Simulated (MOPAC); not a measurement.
Frequency calculation, with input and output: C2HF2Ge

- system: C2HF2Ge, multiplicity 2, SMILES C#[C][Ge]([F])[F]
- method: PM7, unrestricted, dispersion built in (MOPAC 23.2.5)

The geometry was optimised with PM7.

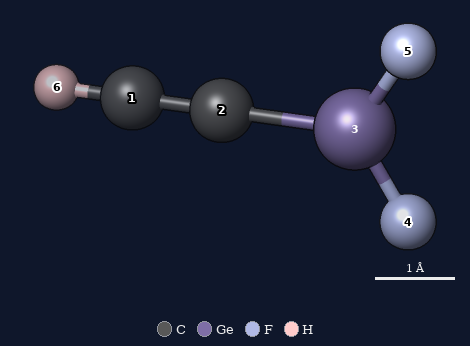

**Figure 1.** The structure (ball-and-stick view, seen at a tilt; atoms are numbered from 1 in the order of the input). Sticks mark near contacts. Bond lengths as drawn: C–C 1.21 Å, C–Ge 1.81 Å, C–H 1.03 Å and F–Ge 1.38 Å.

## Results in brief

```tsv
quantity	value
outcome	converged
heat of formation	−50.36 kcal/mol
basis functions	21
zero-point energy	0.021454 hartree
wavenumbers, lowest and highest	96 and 2832 cm⁻¹
hardware	1 thread of Intel Xeon @ 2.90GHz (Ice Lake), 64 GiB of memory available, shared host
peak memory	0.086 GiB
```

## Remarks

MOPAC's energies along a path are heats of formation.

## Input (input.mop)
```
DOUBLET UHF THERMO(200,600,200) FORCE PM7 AUX(PRECISION=9) THREADS=1
C2HF2Ge, PM7
C#[C][Ge]([F])[F]
C     -0.265004 1     0.558840 1     1.648611 1
C     -0.133187 1     0.202059 1     0.498060 1
Ge     0.062736 1    -0.331063 1    -1.215378 1
F     -0.478404 1    -1.513603 1    -1.672212 1
F      0.761651 1     0.422593 1    -2.133852 1
H     -0.377049 1     0.862481 1     2.627030 1
```

Launch command:
```bash
mopac input.mop
```

## The program's output
```
MOPAC v23.2.5
PM7 CALCULATION RESULTS

 *  PM7        - The PM7 Hamiltonian to be used
 *  DOUBLET    - SPIN STATE DEFINED AS A DOUBLET
 *  UHF        - UNRESTRICTED HARTREE-FOCK CALCULATION
 *  FORCE      - FORCE CALCULATION SPECIFIED
 *  THREADS=1  - MULTI-THREADING NOT USED
 *  AUX        - OUTPUT AUXILIARY INFORMATION
 *  THERMO     - THERMODYNAMIC QUANTITIES TO BE CALCULATED
DOUBLET UHF THERMO(200,600,200) FORCE PM7 AUX(PRECISION=9) THREADS=1
 C2HF2Ge, PM7
 C#[C][Ge]([F])[F]
   ATOM   CHEMICAL          X               Y               Z
  NUMBER   SYMBOL      (ANGSTROMS)     (ANGSTROMS)     (ANGSTROMS)

     1       C         -0.26500400  *   0.55884000  *   1.64861100  *
     2       C         -0.13318700  *   0.20205900  *   0.49806000  *
     3      Ge          0.06273600  *  -0.33106300  *  -1.21537800  *
     4       F         -0.47840400  *  -1.51360300  *  -1.67221200  *
     5       F          0.76165100  *   0.42259300  *  -2.13385200  *
     6       H         -0.37704900  *   0.86248100  *   2.62703000  *

          CARTESIAN COORDINATES

    NO.       ATOM           X           Y           Z

     1         C         -0.2650      0.5588      1.6486
     2         C         -0.1332      0.2021      0.4981
     3        Ge          0.0627     -0.3311     -1.2154
     4         F         -0.4784     -1.5136     -1.6722
     5         F          0.7617      0.4226     -2.1339
     6         H         -0.3770      0.8625      2.6270

           Empirical Formula: C2 H Ge F2  =     6 atoms

      MOLECULAR POINT GROUP   :   C2v

 DOUBLET STATE CALCULATION

          UHF CALCULATION, NO. OF ALPHA ELECTRONS =   14
                           NO. OF BETA  ELECTRONS =   13

          HEAT OF FORMATION =     -50.355319 KCALS/MOLE

          CARTESIAN COORDINATE DERIVATIVES

   NUMBER  ATOM         X            Y            Z

     1       C      0.048469     0.029628    -0.001283
     2       C     -0.037384    -0.030478     0.004312
     3      Ge     -0.012383     0.025306     0.011951
     4       F     -0.014589    -0.023359    -0.011241
     5       F      0.022568     0.001116    -0.003432
     6       H     -0.006679    -0.002213    -0.000308

 DIPOLE           X         Y         Z       TOTAL
 POINT-CHG.    -2.793    -0.004     0.001     2.793
 HYBRID         0.403     0.001    -0.001     0.403
 SUM           -2.390    -0.003     0.001     2.390

          GRADIENT NORM =   0.08926

          MOLECULAR WEIGHT =  135.62

          ROTATIONAL CONSTANTS IN CM(-1)

          A =    0.32267873   B =    0.09569305   C =    0.07380544

           PRINCIPAL MOMENTS OF INERTIA IN UNITS OF 10**(-40)*GRAM-CM**2

          A =       86.7512   B =      292.5265   C =      379.2776

          ORIENTATION OF MOLECULE IN FORCE CALCULATION

    NO.       ATOM         X         Y         Z

     1          C      -2.7628   -0.0017    0.0001
     2          C      -1.5510   -0.0017    0.0001
     3         Ge       0.2541    0.0000    0.0001
     4          F       0.9772    1.1178    0.3573
     5          F       0.9803   -1.1156   -0.3578
     6          H      -3.7933   -0.0020    0.0001

    FIRST DERIVATIVES WILL BE USED IN THE CALCULATION OF SECOND DERIVATIVES

          ESTIMATED TIME TO COMPLETE CALCULATION =        0.28 SECONDS

    FOR POINT-GROUP C2v  THERE ARE   4 UNIQUE SYMMETRY FUNCTIONS.

 STEP:   1 TIME =     0.00 SECS, INTEGRAL =      0.00 TIME LEFT: 172799.99
 STEP:   2 TIME =     0.00 SECS, INTEGRAL =      0.01 TIME LEFT: 172799.98
 STEP:   3 TIME =     0.00 SECS, INTEGRAL =      0.01 TIME LEFT: 172799.98
 STEP:   4 TIME =     0.00 SECS, INTEGRAL =      0.02 TIME LEFT: 172799.98
 STEP:   5 TIME =     0.00 SECS, INTEGRAL =      0.02 TIME LEFT: 172799.97
 STEP:   6 TIME =     0.00 SECS, INTEGRAL =      0.02 TIME LEFT: 172799.97
 STEP:   7 TIME =     0.00 SECS, INTEGRAL =      0.03 TIME LEFT: 172799.96
 STEP:   8 TIME =     0.00 SECS, INTEGRAL =      0.03 TIME LEFT: 172799.96
 STEP:   9 TIME =     0.00 SECS, INTEGRAL =      0.04 TIME LEFT: 172799.96
 STEP:  10 TIME =     0.00 SECS, INTEGRAL =      0.04 TIME LEFT: 172799.95
 STEP:  11 TIME =     0.00 SECS, INTEGRAL =      0.04 TIME LEFT: 172799.95
 STEP:  12 TIME =     0.00 SECS, INTEGRAL =      0.05 TIME LEFT: 172799.95
 STEP:  13                       INTEGRAL =      0.05 TIME LEFT: 172799.95
 STEP:  14                       INTEGRAL =      0.05 TIME LEFT: 172799.95
 STEP:  15                       INTEGRAL =      0.05 TIME LEFT: 172799.95
 STEP:  16 TIME =     0.00 SECS, INTEGRAL =      0.05 TIME LEFT: 172799.95
 STEP:  17 TIME =     0.00 SECS, INTEGRAL =      0.05 TIME LEFT: 172799.95
 STEP:  18 TIME =     0.00 SECS, INTEGRAL =      0.05 TIME LEFT: 172799.94

(To convert to Hartree/Bohr^2, multiply by (10^(-21) x N x a0^2)/(4.184 x 627.51) =  0.0642)

           FORCE MATRIX IN MILLIDYNES/ANGSTROM

                  C  1       C  2      Ge  3       F  4       F  5       H  6
 ------------------------------------------------------------------------------
     C    1  16.488483
     C    2  12.155669  15.317693
    Ge    3   0.368032   2.029350   7.056676
     F    4   0.053474   0.472563   3.437548   3.953535
     F    5   0.053130   0.472254   3.435863   0.304180   3.953535
     H    6   3.934519   0.577549   0.100631   0.019177   0.019134   4.418526

          HEAT OF FORMATION =     -50.355319 KCALS/MOLE

          ZERO POINT ENERGY      13.462 KCAL/MOL

           NORMAL COORDINATE ANALYSIS (Total motion = 1 Angstrom)

   Root No.       1         2         3         4         5         6         7         8

                 1 B1      1 B2      1 A1      2 B1      2 B2      2 A1      3 A1      3 B2

                  95.8     123.5     214.5     294.8     352.9     508.1     637.6     673.4

           1   -0.0000    0.0001   -0.0828   -0.0000    0.0000    0.3008   -0.0504   -0.0000
           2    0.0433   -0.1936   -0.0001    0.0430   -0.0899    0.0002   -0.0002    0.0080
           3   -0.1353   -0.0620    0.0001   -0.1343   -0.0288   -0.0000   -0.0000    0.0026
           4    0.0000   -0.0000   -0.0803    0.0001   -0.0002    0.2681   -0.0393    0.0000
           5   -0.0011    0.0273   -0.0000   -0.1024    0.3354    0.0002   -0.0001   -0.0014
           6    0.0033    0.0087    0.0000    0.3199    0.1074   -0.0000   -0.0000   -0.0005
           7    0.0000   -0.0000   -0.1036   -0.0000    0.0000   -0.0897   -0.0857   -0.0001
           8   -0.0438    0.0547   -0.0001    0.0091   -0.0351   -0.0001   -0.0000    0.1675
           9    0.1367    0.0175    0.0000   -0.0285   -0.0112    0.0000    0.0000    0.0536
          10   -0.0001    0.1589    0.2518    0.0000   -0.0584   -0.0166    0.1933   -0.2134
          11    0.0681   -0.0422   -0.1951   -0.0025   -0.0005   -0.0083    0.3167   -0.3219
          12   -0.2126   -0.0135   -0.0626    0.0079   -0.0001   -0.0027    0.1013   -0.1029
          13   -0.0001   -0.1588    0.2516    0.0000    0.0584   -0.0166    0.1938    0.2137
          14    0.0681   -0.0424    0.1953   -0.0025   -0.0005    0.0083   -0.3163   -0.3216
          15   -0.2128   -0.0136    0.0624    0.0078   -0.0002    0.0026   -0.1014   -0.1032
          16   -0.0001    0.0002   -0.0840   -0.0001    0.0002    0.3040   -0.0555    0.0000
          17    0.0806   -0.3626   -0.0001    0.1454   -0.3809    0.0002   -0.0003   -0.0141
          18   -0.2516   -0.1161    0.0001   -0.4540   -0.1219    0.0000   -0.0000   -0.0045

   Root No.       9        10        11        12

                 3 B1      4 B2      4 A1      5 A1

                 877.2     898.6    1908.4    2832.3

           1   -0.0000    0.0001   -0.2694   -0.0896
           2    0.0372   -0.1159   -0.0001   -0.0001
           3   -0.1163   -0.0371    0.0000    0.0000
           4    0.0000   -0.0000    0.3314    0.0151
           5   -0.0146    0.0448    0.0002    0.0000
           6    0.0456    0.0143   -0.0001   -0.0000
           7    0.0000   -0.0000   -0.0035   -0.0001
           8   -0.0003    0.0011   -0.0000    0.0000
           9    0.0008    0.0004    0.0000   -0.0000
          10   -0.0000   -0.0002   -0.0027    0.0001
          11    0.0001   -0.0006   -0.0023    0.0001
          12   -0.0002   -0.0002   -0.0007    0.0000
          13   -0.0000    0.0002   -0.0027    0.0001
          14    0.0001   -0.0006    0.0022   -0.0001
          15   -0.0002   -0.0002    0.0007   -0.0000
          16    0.0003   -0.0004   -0.3885    0.8948
          17   -0.2527    0.7893   -0.0002    0.0005
          18    0.7893    0.2527    0.0000   -0.0001

           MASS-WEIGHTED COORDINATE ANALYSIS (NORMAL COORDINATES)

   Root No.       1         2         3         4         5         6         7         8

                 1 B1      1 B2      1 A1      2 B1      2 B2      2 A1      3 A1      3 B2

                  95.8     123.5     214.5     294.8     352.9     508.1     637.6     673.4

           1   -0.0001    0.0002   -0.1290   -0.0001    0.0001    0.6415   -0.0701   -0.0000
           2    0.0780   -0.4836   -0.0001    0.1084   -0.2210    0.0004   -0.0003    0.0096
           3   -0.2436   -0.1548    0.0001   -0.3386   -0.0708   -0.0000   -0.0000    0.0031
           4    0.0000   -0.0000   -0.1251    0.0003   -0.0004    0.5719   -0.0547    0.0000
           5   -0.0019    0.0681   -0.0001   -0.2581    0.8249    0.0004   -0.0002   -0.0017
           6    0.0060    0.0218    0.0001    0.8063    0.2641   -0.0000   -0.0000   -0.0005
           7    0.0002   -0.0002   -0.3968   -0.0001    0.0001   -0.4702   -0.2930   -0.0003
           8   -0.1937    0.3359   -0.0002    0.0565   -0.2121   -0.0003   -0.0001    0.4949
           9    0.6051    0.1076    0.0000   -0.1766   -0.0679    0.0001    0.0000    0.1585
          10   -0.0002    0.4990    0.4934    0.0000   -0.1805   -0.0444    0.3382   -0.3225
          11    0.1542   -0.1327   -0.3821   -0.0080   -0.0017   -0.0223    0.5542   -0.4865
          12   -0.4816   -0.0425   -0.1225    0.0250   -0.0004   -0.0071    0.1773   -0.1555
          13   -0.0002   -0.4988    0.4930    0.0000    0.1805   -0.0446    0.3391    0.3230
          14    0.1543   -0.1332    0.3827   -0.0079   -0.0014    0.0222   -0.5535   -0.4861
          15   -0.4820   -0.0426    0.1223    0.0247   -0.0006    0.0071   -0.1774   -0.1559
          16   -0.0000    0.0001   -0.0379   -0.0001    0.0001    0.1878   -0.0224    0.0000
          17    0.0420   -0.2623   -0.0000    0.1061   -0.2713    0.0001   -0.0001   -0.0049
          18   -0.1313   -0.0840    0.0000   -0.3315   -0.0869    0.0000   -0.0000   -0.0016

   Root No.       9        10        11        12

                 3 B1      4 B2      4 A1      5 A1

                 877.2     898.6    1908.4    2832.3

           1   -0.0001    0.0002   -0.6098   -0.3263
           2    0.1361   -0.4241   -0.0003   -0.0002
           3   -0.4251   -0.1358    0.0001    0.0001
           4    0.0001   -0.0001    0.7501    0.0552
           5   -0.0534    0.1639    0.0005    0.0000
           6    0.1668    0.0525   -0.0001   -0.0000
           7    0.0000   -0.0000   -0.0192   -0.0013
           8   -0.0023    0.0102   -0.0000    0.0000
           9    0.0073    0.0033    0.0000   -0.0000
          10   -0.0000   -0.0010   -0.0076    0.0004
          11    0.0002   -0.0029   -0.0065    0.0005
          12   -0.0007   -0.0009   -0.0020    0.0001
          13   -0.0000    0.0010   -0.0077    0.0004
          14    0.0002   -0.0029    0.0064   -0.0004
          15   -0.0007   -0.0009    0.0021   -0.0001
          16    0.0003   -0.0004   -0.2547    0.9436
          17   -0.2676    0.8368   -0.0001    0.0005
          18    0.8357    0.2679    0.0000   -0.0001

          DESCRIPTION OF VIBRATIONS

 VIBRATION          1    1B1         ATOM PAIR     ENERGY CONTRIBUTION    RADIAL
 FREQUENCY            95.77         C 1 -- C 2         +41.7% (109.8%)      0.0%
 TRANSITION DIPOLE   0.7399         Ge3 -- F 5         +20.9% ( 77.7%)      0.0%
 TRAVEL (Ang.)       0.2214         Ge3 -- F 4         +20.9% ( 77.7%)      0.0%
 REDUCED MASS       14.3694         C 2 -- Ge3          +9.9% ( 53.4%)      0.0%
 EFFECTIVE MASS     48.9020
 FORCE CONSTANT      0.0776

 VIBRATION          2    1B2         ATOM PAIR     ENERGY CONTRIBUTION    RADIAL
 FREQUENCY           123.49         C 1 -- C 2         +47.2% (182.8%)      0.0%
 TRANSITION DIPOLE   0.2814         Ge3 -- F 4         +16.0% (106.6%)      5.0%
 TRAVEL (Ang.)       0.3421         Ge3 -- F 5         +16.0% (106.6%)      5.0%
 REDUCED MASS        4.6653         C 2 -- Ge3         +14.5% (101.5%)      0.0%
 EFFECTIVE MASS     61.1461
 FORCE CONSTANT      0.0419

 VIBRATION          3    1A1         ATOM PAIR     ENERGY CONTRIBUTION    RADIAL
 FREQUENCY           214.52         C 2 -- Ge3         +27.4% ( 91.3%)    100.0%
 TRANSITION DIPOLE   1.6991         C 1 -- H 6         +22.1% ( 81.9%)    100.0%
 TRAVEL (Ang.)       0.1980         Ge3 -- F 4         +19.2% ( 76.4%)      1.7%
 REDUCED MASS        8.0198         Ge3 -- F 5         +19.2% ( 76.4%)      1.7%
 EFFECTIVE MASS     33.1072         C 1 -- C 2         +12.2% ( 60.9%)    100.0%
 FORCE CONSTANT      0.2175

 VIBRATION          4    2B1         ATOM PAIR     ENERGY CONTRIBUTION    RADIAL
 FREQUENCY           294.82         C 1 -- C 2         +60.3% (124.3%)      0.0%
 TRANSITION DIPOLE   0.4153         C 2 -- Ge3         +29.5% ( 87.0%)      0.0%
 TRAVEL (Ang.)       0.1881         C 1 -- H 6          +9.9% ( 50.4%)      0.0%
 REDUCED MASS        6.4620         Ge3 -- F 4          +0.1% (  5.5%)      0.0%
 EFFECTIVE MASS     16.1398
 FORCE CONSTANT      0.3309

 VIBRATION          5    2B2         ATOM PAIR     ENERGY CONTRIBUTION    RADIAL
 FREQUENCY           352.85         C 1 -- C 2         +49.9% (103.1%)      0.0%
 TRANSITION DIPOLE   1.0620         C 2 -- Ge3         +38.9% ( 91.1%)      0.0%
 TRAVEL (Ang.)       0.1650         C 1 -- H 6          +7.7% ( 40.4%)      0.0%
 REDUCED MASS        7.0206         Ge3 -- F 4          +1.8% ( 19.4%)     10.7%
 EFFECTIVE MASS     16.0666
 FORCE CONSTANT      0.5150

 VIBRATION          6    2A1         ATOM PAIR     ENERGY CONTRIBUTION    RADIAL
 FREQUENCY           508.11         C 2 -- Ge3         +39.6% (174.9%)    100.0%
 TRANSITION DIPOLE   1.7163         C 1 -- H 6         +38.2% (171.9%)    100.0%
 TRAVEL (Ang.)       0.1390         C 1 -- C 2         +20.2% (125.0%)    100.0%
 REDUCED MASS        6.8684         Ge3 -- F 5          +1.0% ( 27.7%)     23.0%
 EFFECTIVE MASS     27.3023
 FORCE CONSTANT      1.0448

 VIBRATION          7    3A1         ATOM PAIR     ENERGY CONTRIBUTION    RADIAL
 FREQUENCY           637.58         Ge3 -- F 4         +47.0% ( 69.5%)     92.7%
 TRANSITION DIPOLE   2.0442         Ge3 -- F 5         +47.0% ( 69.5%)     92.8%
 TRAVEL (Ang.)       0.1127         C 2 -- Ge3          +2.7% ( 16.8%)    100.0%
 REDUCED MASS        8.3280         C 1 -- H 6          +2.2% ( 15.1%)    100.0%
 EFFECTIVE MASS     22.5157
 FORCE CONSTANT      1.9946

 VIBRATION          8    3B2         ATOM PAIR     ENERGY CONTRIBUTION    RADIAL
 FREQUENCY           673.40         Ge3 -- F 4         +46.7% ( 74.4%)     93.9%
 TRANSITION DIPOLE   3.1165         Ge3 -- F 5         +46.7% ( 74.4%)     93.8%
 TRAVEL (Ang.)       0.0983         C 2 -- Ge3          +6.6% ( 27.9%)      0.0%
 REDUCED MASS       10.3541
 EFFECTIVE MASS     30.1438
 FORCE CONSTANT      2.7664

 VIBRATION          9    3B1         ATOM PAIR     ENERGY CONTRIBUTION    RADIAL
 FREQUENCY           877.20         C 1 -- H 6         +93.4% ( 97.1%)      0.0%
 TRANSITION DIPOLE   0.5121         C 1 -- C 2          +6.3% ( 25.2%)      0.0%
 TRAVEL (Ang.)       0.2661         C 2 -- Ge3          +0.3% (  5.8%)      0.0%
 REDUCED MASS        1.0856
 EFFECTIVE MASS      2.5294
 FORCE CONSTANT      0.4922

 VIBRATION         10    4B2         ATOM PAIR     ENERGY CONTRIBUTION    RADIAL
 FREQUENCY           898.56         C 1 -- H 6         +93.4% ( 97.2%)      0.0%
 TRANSITION DIPOLE   0.4689         C 1 -- C 2          +6.2% ( 25.1%)      0.0%
 TRAVEL (Ang.)       0.2632         C 2 -- Ge3          +0.4% (  6.5%)      0.0%
 REDUCED MASS        1.0834
 EFFECTIVE MASS      2.5160
 FORCE CONSTANT      0.5154

 VIBRATION         11    4A1         ATOM PAIR     ENERGY CONTRIBUTION    RADIAL
 FREQUENCY          1908.41         C 1 -- C 2         +64.8% (100.0%)    100.0%
 TRANSITION DIPOLE   1.7295         C 2 -- Ge3         +21.7% ( 57.8%)    100.0%
 TRAVEL (Ang.)       0.0804         C 1 -- H 6         +13.5% ( 45.7%)    100.0%
 REDUCED MASS        5.4677
 EFFECTIVE MASS     11.7164
 FORCE CONSTANT     11.7327

 VIBRATION         12    5A1         ATOM PAIR     ENERGY CONTRIBUTION    RADIAL
 FREQUENCY          2832.28         C 1 -- H 6         +96.1% ( 99.7%)    100.0%
 TRANSITION DIPOLE   1.2575         C 1 -- C 2          +3.8% ( 19.8%)    100.0%
 TRAVEL (Ang.)       0.1595
 REDUCED MASS        0.9355
 EFFECTIVE MASS      1.7873
 FORCE CONSTANT      4.4215

      SYMMETRY NUMBER FOR POINT-GROUP C2v =  2

          SYSTEM IS A GROUND STATE

 C#[C][Ge]([F])[F]
 C2HF2Ge, PM7

          MOLECULE IS NOT LINEAR

          THERE ARE 12 GENUINE VIBRATIONS IN THIS SYSTEM
          THIS THERMODYNAMICS CALCULATION IS LIMITED TO
          MOLECULES WHICH HAVE NO INTERNAL ROTATIONS

                    CALCULATED THERMODYNAMIC PROPERTIES
                                          *
   TEMP. (K)   PARTITION FUNCTION   H.O.F.    ENTHALPY  HEAT CAPACITY ENTROPY
                                   KCAL/MOL   CAL/MOLE    CAL/K/MOL  CAL/K/MOL

 298.00  VIB.     0.1842D+02                  2102.0340    13.0667    12.8435
         ROT.     0.5534D+05                   888.2803     2.9808    24.6834
         INT.     0.1019D+07                  2990.3143    16.0475    37.5269
         TRA.     0.1527D+28                  1480.4672     4.9680    40.6239
         TOT.                      -50.355    4470.7815    21.0155    78.1508

 200.00  VIB.     0.5615D+01                   972.0772     9.7896     8.2890
         ROT.     0.3042D+05                   596.1613     2.9808    23.4948
         INT.     0.1708D+06                  1568.2385    12.7704    31.7838
         TRA.     0.8395D+27                   993.6021     4.9680    38.6428
         TOT.                      -52.264    2561.8406    17.7384    70.4266

 400.00  VIB.     0.5994D+02                  3559.1065    15.3459    17.0322
         ROT.     0.8605D+05                  1192.3226     2.9808    25.5609
         INT.     0.5158D+07                  4751.4290    18.3267    42.5930
         TRA.     0.2374D+28                  1987.2043     4.9680    42.0864
         TOT.                      -48.087    6738.6333    23.2947    84.6794

 600.00  VIB.     0.4819D+03                  6919.2083    17.9819    23.8082
         ROT.     0.1581D+06                  1788.4838     2.9808    26.7695
         INT.     0.7618D+08                  8707.6921    20.9627    50.5778
         TRA.     0.4362D+28                  2980.8064     4.9680    44.1007
         TOT.                      -43.138   11688.4985    25.9307    94.6785

   *: NOTE: HEATS OF FORMATION ARE RELATIVE TO THE
            ELEMENTS IN THEIR STANDARD STATE AT 298K
              (=  Standard Enthalpy of Formation).

            Hvib:  Zero-point energy is not included.
                   frequencies of less than zero cm-1 are not included.
            Hrot = (3/2)RT
            Htra = (3/2)RT + pV = (5/2)RT

            Heat capacity is Cp, not Cv

           FORCE CONSTANT IN CARTESIAN COORDINATES (Millidynes/A)

    ATOM   CHEMICAL       X               Y               Z
   NUMBER   SYMBOL  FORCE CONSTANT  FORCE CONSTANT  FORCE CONSTANT

      1       C       16.401072        1.204231        1.169876
      2       C       15.285523        0.809881        0.628669
      3      Ge        4.302179        5.094420        0.780284
      4       F        1.270264        2.682234        0.300251
      5       F        1.273409        2.678799        0.300541
      6       H        4.387775        0.375176        0.359988

 *                    *
 * JOB ENDED NORMALLY *
 *                    *

 TOTAL JOB TIME:             0.09 SECONDS

 == MOPAC DONE ==
```

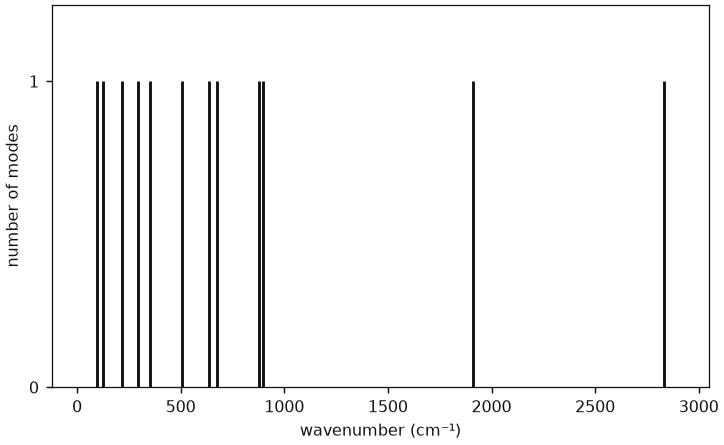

**Figure 2.** Harmonic vibrational wavenumbers from the force constants; neighbouring modes closer than 12 cm⁻¹ are counted in one stick. 12 modes from 96 to 2832 cm⁻¹, none imaginary.
